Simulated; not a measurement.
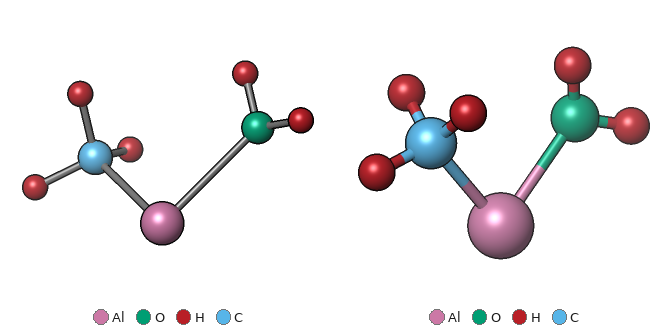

Both panels show the same species.

The geometry was computed by an optimisation with PBE0-D4/def2-TZVP.

What is the molecular formula?

CH₅AlO, 8 atoms: 1 carbon, 5 hydrogen, 1 aluminium and 1 oxygen.

How many bonds of each kind are drawn?

3 C–H, 2 O–H, 1 Al–O, 1 C–Al. Sticks follow a distance rule.

Time and hardware: the PBE0-D4/def2-TZVP run behind this (8 atoms in its input) took 41 s of wall time on 2 threads of Arm Neoverse V1. The host was shared, and the program was a development build.
